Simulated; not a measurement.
**Run report: BH$_{4}$Br, molecular dynamics (part 1 of 5)**

The run: molecular dynamics of BH$_{4}$Br. Method and program: RKS PBE/def2-TZVP.

It belongs to a series of runs on one base structure; here: dynamics from the highest image of the converged band. Figures and captions count atoms from 1; the log counts them from 0 in places.

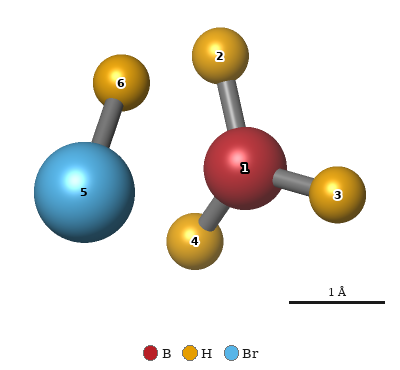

*The structure as given in the input (ball-and-stick view, seen at a tilt; atoms are numbered from 1 in the order of the input).*

## Summary

```csv
quantity,value
outcome,finished
mean temperature over the second half,318 K
trajectory,"200 steps, 100 fs"
ensemble,nve
temperature in the input,300.0 K
time step,0.5 fs
potential energy (last step),−70774.7544 eV
mean-field energy (last step),−70774.7544 eV
largest force (length of the vector) (last step),1.397 eV/Å
hardware,"2 threads of Intel Xeon @ 2.50GHz (Skylake/Cascade Lake), 32 GiB of memory available, shared host"
wall time,4.6 min (CPU time 8.8 min)
peak memory,0.17 GiB
```

## Remarks

So short a trajectory is not equilibrated.

## Input
```yaml
crystal:
  periodic: [false, false, false]
  atoms:
    - { symbol: B, position_ang: [0.001741, 0.040411, 0.088908] }
    - { symbol: H, position_ang: [-0.004722, 0.434015, 1.24387] }
    - { symbol: H, position_ang: [1.050781, 0.045299, -0.487079] }
    - { symbol: H, position_ang: [-1.05199, -0.025618, -0.474656] }
    - { symbol: Br, position_ang: [0.089039, -2.418653, 0.828605] }
    - { symbol: H, position_ang: [0.051152, -1.160754, 1.589554] }
basis:
  gaussian: { orbitals: def2-TZVP }
hamiltonian:
  xc: pbe
md:
  timestep: 0.5
  n_steps: 200
  ensemble: nve
  temperature: 300.0
  initial_velocities: maxwell_boltzmann
  seed: 3185
```

Launch command:
```bash
dft run input.yaml --threads 2 --pin off --max-ram 3072MiB --backend cpu --events-out ev --progress --plain --runs-dir out
```

## The program's output
```
Engine: dft, x86_64-unknown-linux-gnu
Functional definition: PBE
  parameter kappa = 0.804
  parameter beta = 0.06672455060314922
  exchange = pbe_x(kappa = kappa, mu = beta*pi^2/3)
  correlation = pbe_c(beta = beta)
721 factors; their error is unknown
mean field evaluation 1: about -70769.6402 eV, gradient 4.0e1 eV
mean field evaluation 2: about -70761.5825 eV, gradient 6.0e1 eV
mean field evaluation 4: about -70774.8043 eV, gradient 4.1e0 eV
mean field evaluation 8: about -70774.8402 eV, gradient 2.9e-2 eV
mean field evaluation 16: about -70774.8108 eV, gradient 2.3e-5 eV
mean field -70774.81076249 eV, -2600.9263226318 hartree, gradient 2.3e-5 eV, S^2 0.000000; 0 other end points of the search recorded, 0 dependent functions left out
the calculation of the forces begins
reference -70774.81079899 eV, -2600.9263239732 hartree; 22, 22 occupied and 81, 81 virtual orbitals, 721 factors
md step     0: t =     0.00 fs  T =   300.0 K  F+E_penalty+E_count = -70774.81076249 eV  E_kin = 0.155112 eV  conserved = -70774.65565049 eV  (26 SCF iters)
these checks for a lower state are left out or cut short: starts, cluster_reference, orbital_swaps, neighbouring_geometries, increment
721 factors; their error is unknown
mean field -70774.80871929 eV, -2600.9262475455 hartree, gradient 1.2e-5 eV, S^2 0.000000; 0 other end points of the search recorded, 0 dependent functions left out
the calculation of the forces begins
reference -70774.80875578 eV, -2600.9262488864 hartree; 22, 22 occupied and 81, 81 virtual orbitals, 721 factors
md step     1: t =     0.50 fs  T =   296.1 K  F+E_penalty+E_count = -70774.80871929 eV  E_kin = 0.153114 eV  conserved = -70774.65560508 eV  (29 SCF iters)
[... from here on the SCF iterations and repeated set-up lines of each step are left out, up to the last step ...]
md step     2: t =     1.00 fs  T =   284.6 K  F+E_penalty+E_count = -70774.80269033 eV  E_kin = 0.147165 eV  conserved = -70774.65552515 eV  (29 SCF iters)
md step     3: t =     1.50 fs  T =   267.7 K  F+E_penalty+E_count = -70774.79385625 eV  E_kin = 0.138427 eV  conserved = -70774.65542963 eV  (29 SCF iters)
md step     4: t =     2.00 fs  T =   248.2 K  F+E_penalty+E_count = -70774.78366878 eV  E_kin = 0.128333 eV  conserved = -70774.65533609 eV  (29 SCF iters)
md step     5: t =     2.50 fs  T =   228.8 K  F+E_penalty+E_count = -70774.77357366 eV  E_kin = 0.118315 eV  conserved = -70774.65525843 eV  (29 SCF iters)
md step     6: t =     3.00 fs  T =   211.9 K  F+E_penalty+E_count = -70774.76478650 eV  E_kin = 0.109581 eV  conserved = -70774.65520576 eV  (29 SCF iters)
md step     7: t =     3.50 fs  T =   199.1 K  F+E_penalty+E_count = -70774.75814405 eV  E_kin = 0.102962 eV  conserved = -70774.65518156 eV  (29 SCF iters)
md step     8: t =     4.00 fs  T =   191.2 K  F+E_penalty+E_count = -70774.75404221 eV  E_kin = 0.098858 eV  conserved = -70774.65518411 eV  (29 SCF iters)
md step     9: t =     4.50 fs  T =   188.1 K  F+E_penalty+E_count = -70774.75245597 eV  E_kin = 0.097248 eV  conserved = -70774.65520752 eV  (29 SCF iters)
md step    10: t =     5.00 fs  T =   189.1 K  F+E_penalty+E_count = -70774.75302465 eV  E_kin = 0.097780 eV  conserved = -70774.65524442 eV  (29 SCF iters)
md step    11: t =     5.50 fs  T =   193.2 K  F+E_penalty+E_count = -70774.75517013 eV  E_kin = 0.099883 eV  conserved = -70774.65528670 eV  (29 SCF iters)
md step    12: t =     6.00 fs  T =   199.0 K  F+E_penalty+E_count = -70774.75822149 eV  E_kin = 0.102893 eV  conserved = -70774.65532817 eV  (29 SCF iters)
md step    13: t =     6.50 fs  T =   205.3 K  F+E_penalty+E_count = -70774.76151592 eV  E_kin = 0.106152 eV  conserved = -70774.65536421 eV  (29 SCF iters)
md step    14: t =     7.00 fs  T =   211.0 K  F+E_penalty+E_count = -70774.76446743 eV  E_kin = 0.109074 eV  conserved = -70774.65539339 eV  (28 SCF iters)
md step    15: t =     7.50 fs  T =   215.0 K  F+E_penalty+E_count = -70774.76659632 eV  E_kin = 0.111181 eV  conserved = -70774.65541566 eV  (29 SCF iters)
md step    16: t =     8.00 fs  T =   216.8 K  F+E_penalty+E_count = -70774.76753263 eV  E_kin = 0.112101 eV  conserved = -70774.65543190 eV  (29 SCF iters)
md step    17: t =     8.50 fs  T =   215.8 K  F+E_penalty+E_count = -70774.76700508 eV  E_kin = 0.111562 eV  conserved = -70774.65544271 eV  (29 SCF iters)
md step    18: t =     9.00 fs  T =   211.6 K  F+E_penalty+E_count = -70774.76483124 eV  E_kin = 0.109383 eV  conserved = -70774.65544800 eV  (27 SCF iters)
md step    19: t =     9.50 fs  T =   204.0 K  F+E_penalty+E_count = -70774.76091909 eV  E_kin = 0.105472 eV  conserved = -70774.65544667 eV  (29 SCF iters)
md step    20: t =    10.00 fs  T =   193.1 K  F+E_penalty+E_count = -70774.75528378 eV  E_kin = 0.099847 eV  conserved = -70774.65543685 eV  (29 SCF iters)
md step    21: t =    10.50 fs  T =   179.2 K  F+E_penalty+E_count = -70774.74807459 eV  E_kin = 0.092658 eV  conserved = -70774.65541694 eV  (29 SCF iters)
md step    22: t =    11.00 fs  T =   162.9 K  F+E_penalty+E_count = -70774.73959868 eV  E_kin = 0.084212 eV  conserved = -70774.65538663 eV  (29 SCF iters)
md step    23: t =    11.50 fs  T =   145.0 K  F+E_penalty+E_count = -70774.73032535 eV  E_kin = 0.074978 eV  conserved = -70774.65534777 eV  (29 SCF iters)
md step    24: t =    12.00 fs  T =   126.8 K  F+E_penalty+E_count = -70774.72085787 eV  E_kin = 0.065553 eV  conserved = -70774.65530454 eV  (29 SCF iters)
md step    25: t =    12.50 fs  T =   109.5 K  F+E_penalty+E_count = -70774.71186962 eV  E_kin = 0.056607 eV  conserved = -70774.65526281 eV  (29 SCF iters)
md step    26: t =    13.00 fs  T =    94.4 K  F+E_penalty+E_count = -70774.70401453 eV  E_kin = 0.048786 eV  conserved = -70774.65522872 eV  (29 SCF iters)
md step    27: t =    13.50 fs  T =    82.4 K  F+E_penalty+E_count = -70774.69783158 eV  E_kin = 0.042624 eV  conserved = -70774.65520723 eV  (29 SCF iters)
md step    28: t =    14.00 fs  T =    74.4 K  F+E_penalty+E_count = -70774.69366569 eV  E_kin = 0.038465 eV  conserved = -70774.65520111 eV  (29 SCF iters)
md step    29: t =    14.50 fs  T =    70.4 K  F+E_penalty+E_count = -70774.69162073 eV  E_kin = 0.036410 eV  conserved = -70774.65521065 eV  (29 SCF iters)
md step    30: t =    15.00 fs  T =    70.2 K  F+E_penalty+E_count = -70774.69155034 eV  E_kin = 0.036316 eV  conserved = -70774.65523393 eV  (29 SCF iters)
md step    31: t =    15.50 fs  T =    73.1 K  F+E_penalty+E_count = -70774.69308358 eV  E_kin = 0.037816 eV  conserved = -70774.65526741 eV  (29 SCF iters)
md step    32: t =    16.00 fs  T =    78.1 K  F+E_penalty+E_count = -70774.69567883 eV  E_kin = 0.040372 eV  conserved = -70774.65530634 eV  (29 SCF iters)
md step    33: t =    16.50 fs  T =    83.9 K  F+E_penalty+E_count = -70774.69869909 eV  E_kin = 0.043354 eV  conserved = -70774.65534515 eV  (29 SCF iters)
md step    34: t =    17.00 fs  T =    89.2 K  F+E_penalty+E_count = -70774.70150135 eV  E_kin = 0.046123 eV  conserved = -70774.65537815 eV  (29 SCF iters)
md step    35: t =    17.50 fs  T =    93.1 K  F+E_penalty+E_count = -70774.70352988 eV  E_kin = 0.048130 eV  conserved = -70774.65540031 eV  (29 SCF iters)
md step    36: t =    18.00 fs  T =    94.8 K  F+E_penalty+E_count = -70774.70439981 eV  E_kin = 0.048992 eV  conserved = -70774.65540805 eV  (29 SCF iters)
md step    37: t =    18.50 fs  T =    93.9 K  F+E_penalty+E_count = -70774.70395641 eV  E_kin = 0.048556 eV  conserved = -70774.65540007 eV  (28 SCF iters)
md step    38: t =    19.00 fs  T =    90.7 K  F+E_penalty+E_count = -70774.70229805 eV  E_kin = 0.046920 eV  conserved = -70774.65537773 eV  (30 SCF iters)
md step    39: t =    19.50 fs  T =    85.9 K  F+E_penalty+E_count = -70774.69975732 eV  E_kin = 0.044413 eV  conserved = -70774.65534463 eV  (30 SCF iters)
md step    40: t =    20.00 fs  T =    80.3 K  F+E_penalty+E_count = -70774.69684363 eV  E_kin = 0.041538 eV  conserved = -70774.65530591 eV  (30 SCF iters)
md step    41: t =    20.50 fs  T =    75.2 K  F+E_penalty+E_count = -70774.69415855 eV  E_kin = 0.038890 eV  conserved = -70774.65526816 eV  (30 SCF iters)
md step    42: t =    21.00 fs  T =    71.7 K  F+E_penalty+E_count = -70774.69229621 eV  E_kin = 0.037059 eV  conserved = -70774.65523692 eV  (30 SCF iters)
md step    43: t =    21.50 fs  T =    70.7 K  F+E_penalty+E_count = -70774.69175087 eV  E_kin = 0.036534 eV  conserved = -70774.65521667 eV  (30 SCF iters)
md step    44: t =    22.00 fs  T =    72.8 K  F+E_penalty+E_count = -70774.69284409 eV  E_kin = 0.037634 eV  conserved = -70774.65520982 eV  (30 SCF iters)
md step    45: t =    22.50 fs  T =    78.3 K  F+E_penalty+E_count = -70774.69568483 eV  E_kin = 0.040468 eV  conserved = -70774.65521643 eV  (30 SCF iters)
md step    46: t =    23.00 fs  T =    86.9 K  F+E_penalty+E_count = -70774.70016733 eV  E_kin = 0.044933 eV  conserved = -70774.65523439 eV  (29 SCF iters)
md step    47: t =    23.50 fs  T =    98.1 K  F+E_penalty+E_count = -70774.70600473 eV  E_kin = 0.050745 eV  conserved = -70774.65525982 eV  (29 SCF iters)
md step    48: t =    24.00 fs  T =   111.2 K  F+E_penalty+E_count = -70774.71278976 eV  E_kin = 0.057502 eV  conserved = -70774.65528809 eV  (29 SCF iters)
md step    49: t =    24.50 fs  T =   125.2 K  F+E_penalty+E_count = -70774.72006862 eV  E_kin = 0.064754 eV  conserved = -70774.65531473 eV  (29 SCF iters)
md step    50: t =    25.00 fs  T =   139.4 K  F+E_penalty+E_count = -70774.72741233 eV  E_kin = 0.072076 eV  conserved = -70774.65533643 eV  (29 SCF iters)
md step    51: t =    25.50 fs  T =   153.0 K  F+E_penalty+E_count = -70774.73447076 eV  E_kin = 0.079119 eV  conserved = -70774.65535189 eV  (29 SCF iters)
md step    52: t =    26.00 fs  T =   165.6 K  F+E_penalty+E_count = -70774.74099665 eV  E_kin = 0.085635 eV  conserved = -70774.65536127 eV  (29 SCF iters)
md step    53: t =    26.50 fs  T =   176.9 K  F+E_penalty+E_count = -70774.74683877 eV  E_kin = 0.091472 eV  conserved = -70774.65536718 eV  (29 SCF iters)
md step    54: t =    27.00 fs  T =   186.7 K  F+E_penalty+E_count = -70774.75190549 eV  E_kin = 0.096533 eV  conserved = -70774.65537267 eV  (29 SCF iters)
md step    55: t =    27.50 fs  T =   194.8 K  F+E_penalty+E_count = -70774.75611780 eV  E_kin = 0.100738 eV  conserved = -70774.65538024 eV  (29 SCF iters)
md step    56: t =    28.00 fs  T =   201.1 K  F+E_penalty+E_count = -70774.75937222 eV  E_kin = 0.103982 eV  conserved = -70774.65539011 eV  (29 SCF iters)
md step    57: t =    28.50 fs  T =   205.3 K  F+E_penalty+E_count = -70774.76153652 eV  E_kin = 0.106137 eV  conserved = -70774.65539962 eV  (27 SCF iters)
md step    58: t =    29.00 fs  T =   207.1 K  F+E_penalty+E_count = -70774.76248869 eV  E_kin = 0.107085 eV  conserved = -70774.65540371 eV  (29 SCF iters)
md step    59: t =    29.50 fs  T =   206.6 K  F+E_penalty+E_count = -70774.76219138 eV  E_kin = 0.106795 eV  conserved = -70774.65539674 eV  (29 SCF iters)
md step    60: t =    30.00 fs  T =   203.9 K  F+E_penalty+E_count = -70774.76077475 eV  E_kin = 0.105400 eV  conserved = -70774.65537508 eV  (29 SCF iters)
md step    61: t =    30.50 fs  T =   199.7 K  F+E_penalty+E_count = -70774.75858905 eV  E_kin = 0.103250 eV  conserved = -70774.65533940 eV  (29 SCF iters)
md step    62: t =    31.00 fs  T =   195.1 K  F+E_penalty+E_count = -70774.75619276 eV  E_kin = 0.100897 eV  conserved = -70774.65529552 eV  (29 SCF iters)
md step    63: t =    31.50 fs  T =   191.5 K  F+E_penalty+E_count = -70774.75426307 eV  E_kin = 0.099010 eV  conserved = -70774.65525337 eV  (29 SCF iters)
md step    64: t =    32.00 fs  T =   190.0 K  F+E_penalty+E_count = -70774.75344587 eV  E_kin = 0.098222 eV  conserved = -70774.65522406 eV  (29 SCF iters)
md step    65: t =    32.50 fs  T =   191.4 K  F+E_penalty+E_count = -70774.75418904 eV  E_kin = 0.098973 eV  conserved = -70774.65521622 eV  (29 SCF iters)
md step    66: t =    33.00 fs  T =   196.1 K  F+E_penalty+E_count = -70774.75661328 eV  E_kin = 0.101380 eV  conserved = -70774.65523282 eV  (29 SCF iters)
md step    67: t =    33.50 fs  T =   203.5 K  F+E_penalty+E_count = -70774.76046383 eV  E_kin = 0.105193 eV  conserved = -70774.65527102 eV  (29 SCF iters)
md step    68: t =    34.00 fs  T =   212.4 K  F+E_penalty+E_count = -70774.76515436 eV  E_kin = 0.109832 eV  conserved = -70774.65532284 eV  (29 SCF iters)
md step    69: t =    34.50 fs  T =   221.5 K  F+E_penalty+E_count = -70774.76988768 eV  E_kin = 0.114510 eV  conserved = -70774.65537794 eV  (29 SCF iters)
md step    70: t =    35.00 fs  T =   229.0 K  F+E_penalty+E_count = -70774.77381451 eV  E_kin = 0.118388 eV  conserved = -70774.65542623 eV  (29 SCF iters)
md step    71: t =    35.50 fs  T =   233.5 K  F+E_penalty+E_count = -70774.77619083 eV  E_kin = 0.120731 eV  conserved = -70774.65545969 eV  (29 SCF iters)
md step    72: t =    36.00 fs  T =   234.1 K  F+E_penalty+E_count = -70774.77650406 eV  E_kin = 0.121031 eV  conserved = -70774.65547340 eV  (29 SCF iters)
md step    73: t =    36.50 fs  T =   230.3 K  F+E_penalty+E_count = -70774.77455287 eV  E_kin = 0.119087 eV  conserved = -70774.65546554 eV  (29 SCF iters)
md step    74: t =    37.00 fs  T =   222.5 K  F+E_penalty+E_count = -70774.77047831 eV  E_kin = 0.115041 eV  conserved = -70774.65543707 eV  (29 SCF iters)
md step    75: t =    37.50 fs  T =   211.5 K  F+E_penalty+E_count = -70774.76474953 eV  E_kin = 0.109358 eV  conserved = -70774.65539141 eV  (29 SCF iters)
md step    76: t =    38.00 fs  T =   198.8 K  F+E_penalty+E_count = -70774.75810909 eV  E_kin = 0.102775 eV  conserved = -70774.65533413 eV  (27 SCF iters)
md step    77: t =    38.50 fs  T =   186.1 K  F+E_penalty+E_count = -70774.75148222 eV  E_kin = 0.096209 eV  conserved = -70774.65527278 eV  (29 SCF iters)
md step    78: t =    39.00 fs  T =   175.3 K  F+E_penalty+E_count = -70774.74585499 eV  E_kin = 0.090639 eV  conserved = -70774.65521626 eV  (29 SCF iters)
md step    79: t =    39.50 fs  T =   168.2 K  F+E_penalty+E_count = -70774.74213095 eV  E_kin = 0.086957 eV  conserved = -70774.65517389 eV  (29 SCF iters)
md step    80: t =    40.00 fs  T =   166.0 K  F+E_penalty+E_count = -70774.74098252 eV  E_kin = 0.085829 eV  conserved = -70774.65515401 eV  (29 SCF iters)
md step    81: t =    40.50 fs  T =   169.3 K  F+E_penalty+E_count = -70774.74272012 eV  E_kin = 0.087558 eV  conserved = -70774.65516235 eV  (29 SCF iters)
md step    82: t =    41.00 fs  T =   177.9 K  F+E_penalty+E_count = -70774.74720520 eV  E_kin = 0.092005 eV  conserved = -70774.65520050 eV  (28 SCF iters)
md step    83: t =    41.50 fs  T =   190.6 K  F+E_penalty+E_count = -70774.75382927 eV  E_kin = 0.098564 eV  conserved = -70774.65526519 eV  (29 SCF iters)
md step    84: t =    42.00 fs  T =   205.4 K  F+E_penalty+E_count = -70774.76157161 eV  E_kin = 0.106223 eV  conserved = -70774.65534815 eV  (29 SCF iters)
md step    85: t =    42.50 fs  T =   219.9 K  F+E_penalty+E_count = -70774.76913534 eV  E_kin = 0.113698 eV  conserved = -70774.65543688 eV  (29 SCF iters)
md step    86: t =    43.00 fs  T =   231.4 K  F+E_penalty+E_count = -70774.77514998 eV  E_kin = 0.119634 eV  conserved = -70774.65551585 eV  (29 SCF iters)
md step    87: t =    43.50 fs  T =   237.6 K  F+E_penalty+E_count = -70774.77841893 eV  E_kin = 0.122850 eV  conserved = -70774.65556843 eV  (29 SCF iters)
md step    88: t =    44.00 fs  T =   237.1 K  F+E_penalty+E_count = -70774.77817980 eV  E_kin = 0.122600 eV  conserved = -70774.65557964 eV  (29 SCF iters)
md step    89: t =    44.50 fs  T =   229.8 K  F+E_penalty+E_count = -70774.77433198 eV  E_kin = 0.118792 eV  conserved = -70774.65554009 eV  (29 SCF iters)
md step    90: t =    45.00 fs  T =   216.8 K  F+E_penalty+E_count = -70774.76756926 eV  E_kin = 0.112118 eV  conserved = -70774.65545094 eV  (29 SCF iters)
md step    91: t =    45.50 fs  T =   201.2 K  F+E_penalty+E_count = -70774.75934613 eV  E_kin = 0.104019 eV  conserved = -70774.65532744 eV  (29 SCF iters)
md step    92: t =    46.00 fs  T =   186.5 K  F+E_penalty+E_count = -70774.75162716 eV  E_kin = 0.096428 eV  conserved = -70774.65519886 eV  (29 SCF iters)
md step    93: t =    46.50 fs  T =   176.6 K  F+E_penalty+E_count = -70774.74642965 eV  E_kin = 0.091328 eV  conserved = -70774.65510146 eV  (28 SCF iters)
md step    94: t =    47.00 fs  T =   174.5 K  F+E_penalty+E_count = -70774.74526676 eV  E_kin = 0.090200 eV  conserved = -70774.65506655 eV  (28 SCF iters)
md step    95: t =    47.50 fs  T =   181.0 K  F+E_penalty+E_count = -70774.74867526 eV  E_kin = 0.093568 eV  conserved = -70774.65510744 eV  (27 SCF iters)
md step    96: t =    48.00 fs  T =   195.0 K  F+E_penalty+E_count = -70774.75601862 eV  E_kin = 0.100805 eV  conserved = -70774.65521314 eV  (29 SCF iters)
md step    97: t =    48.50 fs  T =   213.3 K  F+E_penalty+E_count = -70774.76565790 eV  E_kin = 0.110305 eV  conserved = -70774.65535241 eV  (29 SCF iters)
md step    98: t =    49.00 fs  T =   232.0 K  F+E_penalty+E_count = -70774.77542956 eV  E_kin = 0.119944 eV  conserved = -70774.65548595 eV  (29 SCF iters)
md step    99: t =    49.50 fs  T =   246.9 K  F+E_penalty+E_count = -70774.78324837 eV  E_kin = 0.127668 eV  conserved = -70774.65558032 eV  (29 SCF iters)
md step   100: t =    50.00 fs  T =   255.3 K  F+E_penalty+E_count = -70774.78762785 eV  E_kin = 0.132011 eV  conserved = -70774.65561683 eV  (29 SCF iters)
md step   101: t =    50.50 fs  T =   256.0 K  F+E_penalty+E_count = -70774.78797907 eV  E_kin = 0.132386 eV  conserved = -70774.65559357 eV  (29 SCF iters)
md step   102: t =    51.00 fs  T =   249.7 K  F+E_penalty+E_count = -70774.78465155 eV  E_kin = 0.129129 eV  conserved = -70774.65552205 eV  (29 SCF iters)
md step   103: t =    51.50 fs  T =   238.6 K  F+E_penalty+E_count = -70774.77876219 eV  E_kin = 0.123341 eV  conserved = -70774.65542159 eV  (29 SCF iters)
md step   104: t =    52.00 fs  T =   225.5 K  F+E_penalty+E_count = -70774.77189658 eV  E_kin = 0.116583 eV  conserved = -70774.65531379 eV  (29 SCF iters)
md step   105: t =    52.50 fs  T =   213.8 K  F+E_penalty+E_count = -70774.76576796 eV  E_kin = 0.110549 eV  conserved = -70774.65521850 eV  (29 SCF iters)
md step   106: t =    53.00 fs  T =   206.5 K  F+E_penalty+E_count = -70774.76190045 eV  E_kin = 0.106750 eV  conserved = -70774.65515088 eV  (29 SCF iters)
md step   107: t =    53.50 fs  T =   205.5 K  F+E_penalty+E_count = -70774.76138206 eV  E_kin = 0.106262 eV  conserved = -70774.65512038 eV  (29 SCF iters)
md step   108: t =    54.00 fs  T =   211.9 K  F+E_penalty+E_count = -70774.76470988 eV  E_kin = 0.109580 eV  conserved = -70774.65513013 eV  (29 SCF iters)
md step   109: t =    54.50 fs  T =   225.4 K  F+E_penalty+E_count = -70774.77173575 eV  E_kin = 0.116558 eV  conserved = -70774.65517754 eV  (28 SCF iters)
md step   110: t =    55.00 fs  T =   244.6 K  F+E_penalty+E_count = -70774.78170611 eV  E_kin = 0.126451 eV  conserved = -70774.65525509 eV  (29 SCF iters)
md step   111: t =    55.50 fs  T =   267.0 K  F+E_penalty+E_count = -70774.79338335 eV  E_kin = 0.138032 eV  conserved = -70774.65535123 eV  (29 SCF iters)
```
